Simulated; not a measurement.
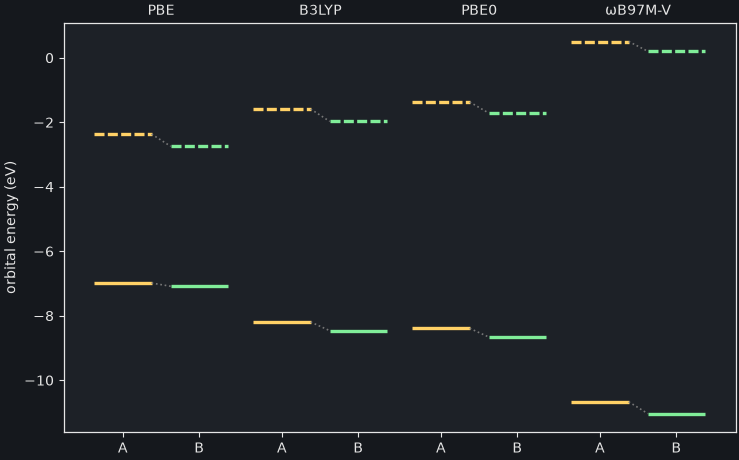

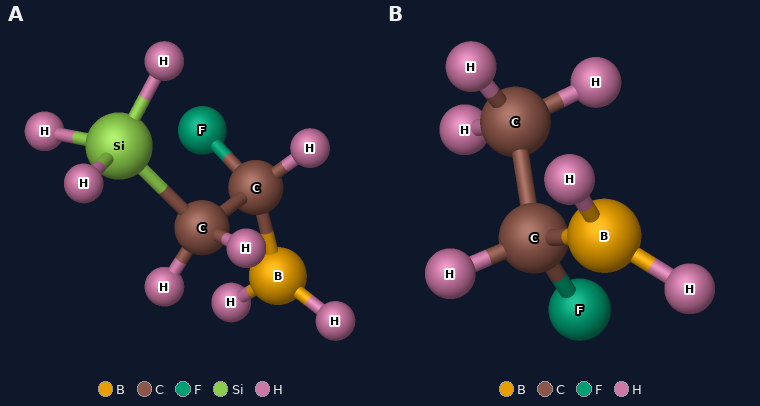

One change: A, C₂H₈BFSi (SMILES B[C@@H](F)C[SiH3]), becomes B, C₂H₆BF (SMILES B[C@@H](C)F). SiH₃ on C is replaced by H. HOMO (solid) and LUMO (dashed) computed in def2-TZVPP at PBE0-D4/def2-TZVP geometries, both minima by their frequencies, gas phase. Empty levels above zero depend strongly on the basis.

**What does the change do to HOMO and LUMO?**

PBE: the HOMO falls by 0.10 eV, the LUMO falls by 0.38 eV, and the separation goes from 4.62 to 4.34 eV. B3LYP: the HOMO falls by 0.27 eV, the LUMO falls by 0.38 eV, and the separation goes from 6.60 to 6.49 eV. PBE0: the HOMO falls by 0.27 eV, the LUMO falls by 0.34 eV, and the separation goes from 7.02 to 6.95 eV. ωB97M-V: the HOMO falls by 0.37 eV, the LUMO falls by 0.30 eV, and the separation goes from 11.17 to 11.24 eV.

**Do the functionals agree on the effect?**

They agree on the direction for both levels; the HOMO shift lies between −0.37 and −0.10 eV and the LUMO shift between −0.38 and −0.30 eV, while the separations themselves differ by up to 6.9 eV between functionals.

Caveats: one conformer of each flexible molecule.
